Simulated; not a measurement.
# C(111) with CH2F on 25 % of the top atoms and H on the rest: bands and core levels, part 2 of 3

Wanted: the XPS lines and the band structure of C(111) with CH2F on 25 % of the top atoms and H on the rest.

DFT, PBE, plane-wave PAW, default files, scalar-relativistic.

So far: Starting point; Bands by layer.

### 2. Bands by layer (continued)

The DOS has structure finer than the step of the table below, so its rows give means over 2 eV, whole bins alone (the curve runs from -27.5 to 7.94 eV). Peaks (eV: height): total -6.1: 15.3, -4.8: 13.9, -4.5: 14.2, 7.5: 16.6; C 2p -6.1: 12.7, -4.8: 12.2, -4.5: 11.0, -2.9: 10.1; C 2s -17.0: 3.27, -16.0: 3.60, -14.7: 4.78, -10.0: 3.31; H 1s -5.2: 1.32, -4.5: 1.73, 4.9: 1.42, 5.8: 1.61; F 2p -8.1: 1.44, -7.3: 1.33, -5.5: 1.03, -3.8: 2.64.

Table of DOS by E, zero at the valence-band maximum; means over each step; values in states/eV/cell:

| E (eV) | total | C 2p | C 2s | H 1s | F 2p | F 2s |
| --- | --- | --- | --- | --- | --- | --- |
| -26 | 1.000 | 0.0862 | 0.0657 | 0.0177 | 0.0163 | 0.812 |
| -24 | 0 | 0 | 0 | 0 | 0 | 0 |
| -22 | 0 | 0 | 0 | 0 | 0 | 0 |
| -20 | 0.944 | 0.224 | 0.690 | 0.0221 | 8.8e-5 | 5.6e-4 |
| -18 | 2.42 | 0.831 | 1.50 | 0.0707 | 8.4e-4 | 0.00287 |
| -16 | 3.67 | 1.34 | 2.17 | 0.125 | 0.00513 | 0.00783 |
| -14 | 4.48 | 1.69 | 2.46 | 0.231 | 0.0522 | 0.0309 |
| -12 | 4.18 | 2.28 | 1.49 | 0.272 | 0.0736 | 0.0285 |
| -10 | 5.14 | 3.24 | 1.51 | 0.275 | 0.0739 | 0.0116 |
| -8 | 8.59 | 5.91 | 0.951 | 0.776 | 0.863 | 0.0281 |
| -6 | 9.49 | 7.47 | 0.620 | 0.687 | 0.673 | 0.00225 |
| -4 | 11.5 | 9.17 | 0.390 | 0.958 | 0.890 | 0.00160 |
| -2 | 5.93 | 5.38 | 0.117 | 0.342 | 0.0720 | 7.4e-4 |
| 0 | 0.695 | 0.671 | 0.0114 | 0.00795 | 0.00160 | 5.7e-5 |
| 2 | 0.0623 | 0.00787 | 0.00220 | 0.0130 | 4.0e-5 | 2.4e-5 |
| 4 | 2.93 | 0.589 | 0.227 | 0.591 | 0.0472 | 0.0244 |
| 6 | 9.40 | 3.01 | 1.44 | 0.928 | 0.103 | 0.0242 |

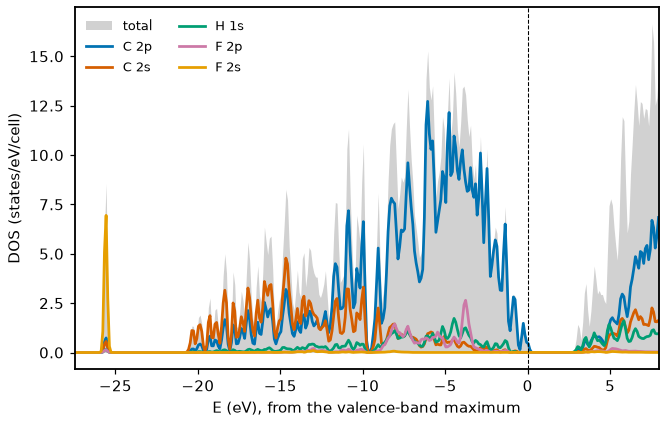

DOS, plotted against E.

Simulated valence spectra by photon energy, shown to 13 eV, since a deeper line would dwarf them at some energies; the 100 % can be that line's tail at the edge; this run's widths, added to any smearing of the DOS itself: Gaussian 0.15 eV, Lorentzian 0.2 eV. Table of intensity by binding energy, zero at the valence-band maximum; values in % of the maximum within 13 eV:

| binding energy (eV) | 21.2 eV | 150 eV | 250 eV | 1486.7 eV | 8047.8 eV |
| --- | --- | --- | --- | --- | --- |
| -1 | 0.878 | 0.517 | 0.539 | 0.511 | 0.346 |
| 0 | 4.99 | 2.01 | 2.02 | 1.46 | 0.681 |
| 1 | 18.9 | 7.77 | 7.77 | 5.73 | 2.82 |
| 2 | 43.5 | 17.9 | 17.8 | 13.2 | 6.55 |
| 3 | 69.0 | 33.5 | 33.4 | 23.8 | 10.9 |
| 4 | 95.3 | 78.9 | 79.2 | 57.9 | 27.2 |
| 5 | 82.2 | 49.3 | 51.0 | 46.4 | 29.7 |
| 6 | 94.0 | 61.6 | 64.1 | 60.6 | 40.3 |
| 7 | 68.0 | 54.8 | 57.5 | 56.7 | 39.5 |
| 8 | 75.0 | 74.7 | 79.2 | 84.0 | 63.5 |
| 9 | 33.0 | 27.3 | 32.7 | 54.1 | 51.4 |
| 10 | 39.1 | 34.0 | 43.5 | 84.3 | 84.7 |
| 11 | 38.9 | 36.7 | 47.0 | 90.6 | 90.6 |
| 12 | - | 17.7 | 23.1 | 46.9 | 47.9 |

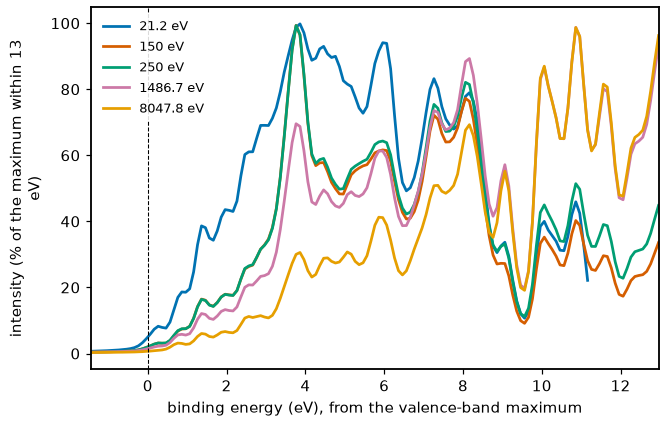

Intensity, plotted against binding energy.

Maxima picked by a test of local sharpness, so broad peaks and shoulders can be missing; peaks within 0.45 eV of a curve's cut are left out. Valence peaks, by row, the first 40 of 69 rows:

| photon energy (eV) | binding energy (eV) | height (% of the maximum within 13 eV) | main shell | its share (%) |
| --- | --- | --- | --- | --- |
| 21.2 | 10.04 | 40.47 | C 2p | 83.93 |
| 21.2 | 9.038 | 34.02 | C 2p | 83.29 |
| 21.2 | 8.138 | 79.15 | C 2p | 74.28 |
| 21.2 | 7.288 | 83.24 | C 2p | 77.25 |
| 21.2 | 6.038 | 94.69 | C 2p | 86.12 |
| 21.2 | 4.738 | 90.15 | C 2p | 87.04 |
| 21.2 | 4.438 | 93.28 | C 2p | 82.64 |
| 21.2 | 3.838 | 100 | C 2p | 72.82 |
| 21.2 | 2.888 | 69.5 | C 2p | 92.17 |
| 21.2 | 2.538 | 61.33 | C 2p | 93.17 |
| 21.2 | 1.988 | 43.75 | C 2p | 93.13 |
| 21.2 | 1.388 | 39.27 | C 2p | 91.08 |
| 21.2 | 0.2881 | 8.304 | C 2p | 97.02 |
| 150 | 25.59 | 136.5 | F 2s | 92.85 |
| 150 | 16.94 | 24.66 | C 2s | 81.59 |
| 150 | 15.84 | 31.08 | C 2s | 80.29 |
| 150 | 14.64 | 39.57 | C 2s | 79.42 |
| 150 | 13.09 | 35.36 | C 2s | 62.96 |
| 150 | 11.59 | 29.98 | C 2s | 59.15 |
| 150 | 10.89 | 40.67 | C 2s | 51.32 |
| 150 | 10.04 | 35.47 | C 2s | 50.25 |
| 150 | 9.038 | 27.66 | C 2s | 39.89 |
| 150 | 8.088 | 77.7 | F 2p | 56.36 |
| 150 | 7.288 | 72.6 | F 2p | 54.36 |
| 150 | 6.038 | 61.76 | C 2p | 45.33 |
| 150 | 4.438 | 58.15 | C 2p | 45.13 |
| 150 | 3.788 | 100 | F 2p | 70.31 |
| 250 | 25.59 | 225.9 | F 2s | 95.14 |
| 250 | 16.94 | 35.72 | C 2s | 87.29 |
| 250 | 15.84 | 44.87 | C 2s | 86.25 |
| 250 | 14.64 | 56.76 | C 2s | 85.46 |
| 250 | 13.14 | 47.55 | C 2s | 70.33 |
| 250 | 11.59 | 39.58 | C 2s | 69.33 |
| 250 | 10.89 | 51.99 | C 2s | 62.04 |
| 250 | 10.04 | 45.34 | C 2s | 61.26 |
| 250 | 9.038 | 33.53 | C 2s | 51.47 |
| 250 | 8.088 | 82.68 | F 2p | 52.54 |
| 250 | 7.288 | 75.91 | F 2p | 51.58 |
| 250 | 5.988 | 64.39 | C 2p | 41.51 |
| 250 | 4.438 | 59.35 | F 2p | 43.81 |

The planar mean, electrostatic potential oscillates, so the rows of the table below give means over windows of 2 Å about each position, cut where the curve ends. Its maxima inside the range that stand out by 2 % of the span (Å: eV): 7.4: -0.0875, 9.4: -0.993, 11.4: -1.11, 13.6: -0.683. Its minima: 7.1: -1.21, 8.4: -19.9, 10.4: -20.1, 12.4: -20.3, 14.6: -2.96.

From the valence-band maximum. Table of planar mean, electrostatic potential by z; means over each step:

| z (Å) | planar mean, electrostatic potential (eV) |
| --- | --- |
| 0 | 4.03 |
| 2 | 3.72 |
| 4 | 3.71 |
| 6 | 2.72 |
| 8 | -10.1 |
| 10 | -10.8 |
| 12 | -10.8 |
| 14 | -2.59 |
| 16 | 3.27 |
| 18 | 4.57 |
| 20 | 4.57 |

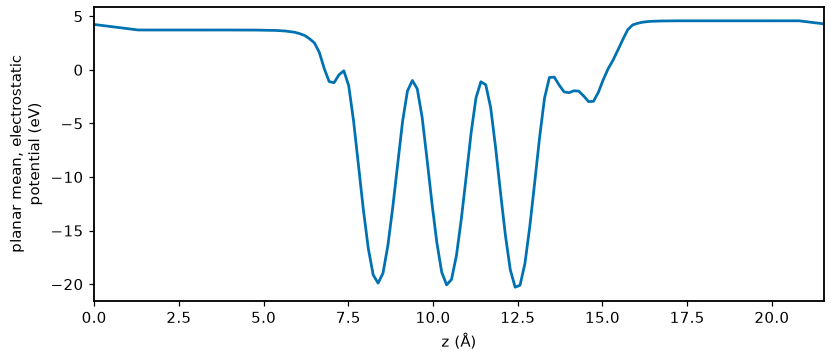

Planar mean, electrostatic potential, plotted against z.

The intensity has structure finer than the step of the table below, so its rows give means over 2.5 eV, whole bins alone (the curve runs from -27.5 to 1.44 eV). Peaks (eV: height): F K -8.06: 63.4, -5.46: 46.2, -3.76: 99.6; F K, E along x -7.26: 63.7, -3.76: 131; F K, E along y -10.16: 13.5, -8.16: 71.3, -5.56: 41.5, -3.76: 72.7; F K, E along z -7.86: 80.9, -5.46: 66.0, -3.76: 95.1; C K -8.16: 66.0, -7.26: 75.0, -6.06: 99.1, -4.76: 93.8.

Shapes are the site's partial DOS without matrix elements, which overweights lines from ligand s bands. Intensity against emission energy less the core level's binding energy, zero at the valence-band maximum; means over each step; 7 of 8 lines; values in % of the unpolarised maximum:

| emission energy less the core level's binding energy (eV) | F K | F K, E along x | F K, E along y | F K, E along z | C K | C K, E along x | C K, E along y |
| --- | --- | --- | --- | --- | --- | --- | --- |
| -25.0 | 0.722 | 0.395 | 1.07 | 0.698 | 0.656 | 0.376 | 0.973 |
| -22.5 | 0.0509 | 0.0455 | 0.0573 | 0.0501 | 0.0737 | 0.0736 | 0.0760 |
| -20.0 | 0.0733 | 0.0624 | 0.0770 | 0.0803 | 2.22 | 2.26 | 2.27 |
| -17.5 | 0.206 | 0.134 | 0.227 | 0.257 | 8.83 | 9.32 | 9.33 |
| -15.0 | 1.14 | 0.689 | 1.70 | 1.04 | 14.5 | 16.2 | 16.1 |
| -12.5 | 4.56 | 2.94 | 7.75 | 2.97 | 18.6 | 20.1 | 20.4 |
| -10.0 | 6.68 | 5.29 | 10.9 | 3.87 | 29.2 | 27.5 | 27.3 |
| -7.5 | 45.8 | 42.5 | 44.6 | 50.1 | 55.0 | 52.7 | 51.4 |
| -5.0 | 44.1 | 49.7 | 36.1 | 46.4 | 84.4 | 81.0 | 80.7 |
| -2.5 | 19.3 | 25.5 | 14.5 | 17.8 | 59.6 | 60.3 | 59.2 |
| 0.0 | 0.819 | 0.629 | 0.643 | 1.18 | 7.71 | 9.48 | 9.46 |

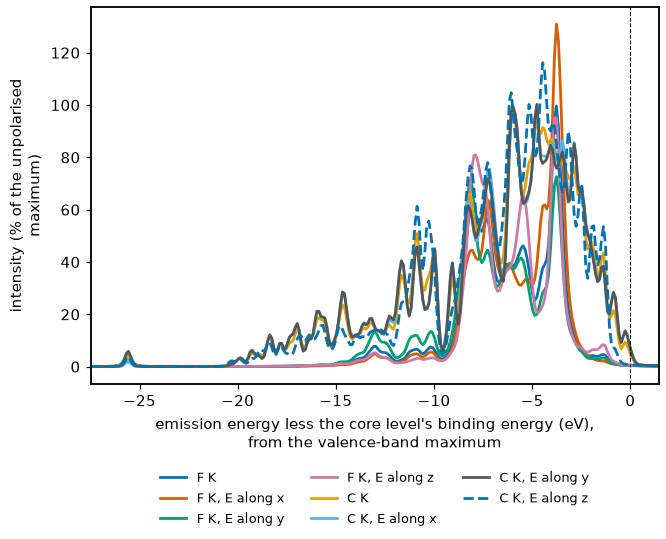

Intensity, plotted against emission energy less the core level's binding energy.

Sums over each group's atoms; left-over states aren't shared out by site. Site centres, by row:

| group | element | shell | occupied states | centre of occupied part (eV) | centre up to the window's top (eV) |
| --- | --- | --- | --- | --- | --- |
| adsorbate | C | 2s | 1.022 | -14.29 | -8.618 |
| adsorbate | C | 2p | 2.963 | -8.108 | -3.678 |
| adsorbate | F | 2s | 1.854 | -23.85 | -22.33 |
| adsorbate | F | 2p | 5.443 | -6.347 | -5.663 |
| adsorbate | H | 1s | 4.154 | -7.719 | -3.275 |
| layer 1 | C | 2s | 3.865 | -13.18 | -9.707 |
| layer 1 | C | 2p | 12.52 | -6.791 | -4.887 |
| layer 2 | C | 2s | 3.761 | -13.31 | -10.15 |
| layer 2 | C | 2p | 12.11 | -7.101 | -5.202 |
| layer 3 | C | 2s | 3.793 | -13.16 | -10.13 |
| layer 3 | C | 2p | 12.16 | -7.035 | -5.28 |
| middle | C | 2s | 3.79 | -13.18 | -10.17 |
| middle | C | 2p | 12.16 | -7.046 | -5.353 |
| other layers | C | 2s | 7.701 | -13.06 | -9.647 |
| other layers | C | 2p | 24.67 | -6.743 | -4.904 |
| other layers | H | 1s | 3.413 | -7.139 | -2.486 |

The spectra weight each projected shell by its atomic cross section (Dirac–Hartree–Slater) and angular factor, for unpolarised light with the analyser at 45° from the beam. Broadening, on top of any smearing of the DOS itself: a Gaussian of 0.15 eV and a Lorentzian of 0.2 eV plus 0 times the binding energy (full widths), Fermi edge at 300 K. Each atom is damped by exp[−depth/(λ cos θ)], θ = 45° from the normal, λ from the universal curve. Curves are cut 10 eV under the photon energy, above any shell that the free atom's threshold puts out of reach, or at the lower edge of the window: 11.2 eV at 21.2 eV, 27.5 eV at 150 eV, 27.5 eV at 250 eV, 27.5 eV at 1486.7 eV and 27.5 eV at 8047.8 eV. Dipole terms alone, which is rough above 3 keV; no background, satellites or final-state effects.

How the area divides among the shells (%):

| shell | 21.2 eV | 150 eV | 250 eV | 1486.7 eV | 8047.8 eV |
| --- | --- | --- | --- | --- | --- |
| C 2s | 1.8 | 29.9 | 38.0 | 58.1 | 62.7 |
| C 2p | 83.0 | 30.0 | 23.5 | 7.4 | 1.6 |
| F 2s | 0.0 | 10.0 | 13.9 | 26.0 | 33.4 |
| F 2p | 9.3 | 29.3 | 24.0 | 8.4 | 2.2 |
| H 1s | 5.9 | 0.9 | 0.6 | 0.2 | 0.1 |

Regions along c: top from 12.4 to 19.1 Å, middle from 9.2 to 12.4 Å, bottom from 3.0 to 9.2 Å. The top region's edge passes close to a layer, so the weights are only a guide.

States with weight above 0.08 nearest the zero at K of the zone, within the window kept, -6.5 to 7.4 eV (levels that the program groups as degenerate share a row):

| E (eV) | weight, total | weight, top | weight, middle | weight, bottom |
| --- | --- | --- | --- | --- |
| -4.96 | 0.63 | 0.15 | 0.39 | 0.10 |
| -4.91 | 0.75 | 0.05 | 0.41 | 0.30 |
| -4.89 | 0.27 | 0.05 | 0.17 | 0.05 |
| -4.84 | 0.25 | 0.05 | 0.16 | 0.04 |
| -4.60 | 0.87 | 0.22 | 0.24 | 0.40 |
| -4.37 | 0.12 | 0.10 | 0.02 | 0.00 |
| -3.60 | 0.09 | 0.08 | 0.01 | 0.00 |
| -3.41 | 0.17 | 0.15 | 0.01 | 0.00 |
| 4.61 | 0.17 | 0.15 | 0.02 | 0.00 |
| 5.09 | 0.12 | 0.10 | 0.02 | 0.00 |

States with weight above 0.08 nearest the zero at Γ of the zone, within the window kept, -6.5 to 7.4 eV (levels that the program groups as degenerate share a row):

| E (eV) | weight, total | weight, top | weight, middle | weight, bottom |
| --- | --- | --- | --- | --- |
| -3.82 | 0.12 | 0.11 | 0.01 | 0.01 |
| -1.99 | 1.00 | 0.13 | 0.70 | 0.17 |
| -1.98 | 1.00 | 0.12 | 0.70 | 0.17 |
| -1.19 | 0.92 | 0.23 | 0.42 | 0.27 |
| -1.06 | 1.00 | 0.27 | 0.28 | 0.45 |
| -1.05 | 0.99 | 0.27 | 0.27 | 0.45 |
| -0.01 | 1.00 | 0.14 | 0.50 | 0.36 |
| 0.00 | 1.00 | 0.14 | 0.50 | 0.35 |
| 2.91 | 0.99 | 0.02 | 0.05 | 0.84 |
| 3.38 | 0.73 | 0.66 | 0.02 | 0.02 |

States with weight above 0.08 nearest the zero at M of the zone, within the window kept, -6.5 to 7.4 eV (levels that the program groups as degenerate share a row):

| E (eV) | weight, total | weight, top | weight, middle | weight, bottom |
| --- | --- | --- | --- | --- |
| -4.20 | 0.69 | 0.19 | 0.18 | 0.33 |
| -3.94 | 0.28 | 0.14 | 0.06 | 0.08 |
| -3.82 | 0.14 | 0.11 | 0.01 | 0.01 |
| -3.23 | 0.20 | 0.04 | 0.10 | 0.07 |
| -3.11 | 0.32 | 0.07 | 0.16 | 0.09 |
| -2.97 | 0.32 | 0.08 | 0.16 | 0.08 |
| -2.94 | 0.21 | 0.03 | 0.11 | 0.07 |
| -2.92 | 0.78 | 0.12 | 0.41 | 0.25 |
| -2.84 | 0.12 | 0.05 | 0.05 | 0.02 |
| 3.38 | 0.13 | 0.12 | 0.01 | 0.00 |

The largest force component on a free atom is 0.015 eV/Å, so the atoms are at rest for these settings too.

Cost of the run (SCF, states at listed k-points and DOS, PBE, H9C25F, 35 atoms, k-mesh 6×6×1, cutoff 420 eV): 2.5 min of wall time on 4 threads of Arm Neoverse V1, shared host.

(Continued in part 3 of 3.)

[Hosts, paths, dates, database ids (printed as entryN), source tags and the programs' standing remarks are cut or masked in the printed files.]

[Maps of the electrostatic potential energy from the program leave out the sawtooth potential of an applied field or a dipole correction, so their vacuum need not be flat; work functions include it.]
